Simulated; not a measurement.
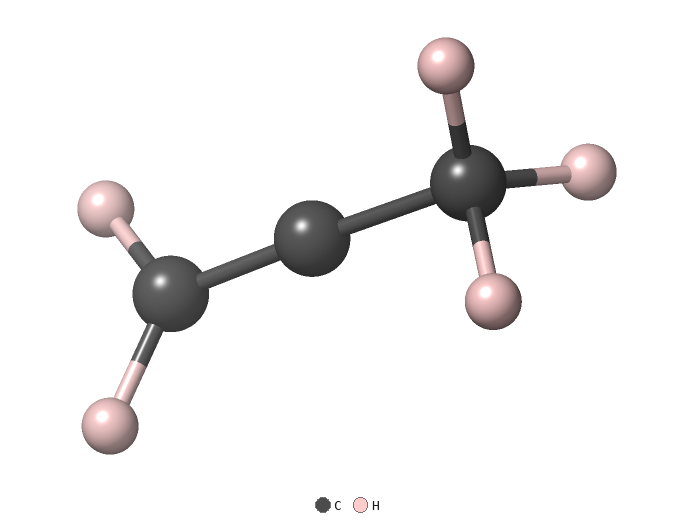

The species has charge +1 and is a spin singlet. Computed geometry: PBE0-D4/def2-TZVP optimisation. No frequency run is at hand to confirm it as a minimum. Method: RKS PBE0-D4/def2-TZVPP.

**Estimate the dispersion correction.**

−5.9 kJ/mol.

**What is the HOMO energy (Kohn–Sham orbital)?**

−15.11 eV.

**Give the LUMO energy (Kohn–Sham orbital) at this level.**

−9.37 eV.

Cost: the PBE0-D4/def2-TZVPP run behind this (8 atoms in its input) took 1.5 s (wall time) on 2 threads of Arm Neoverse V2. The host was shared, so the time is rough. The program was a development build.
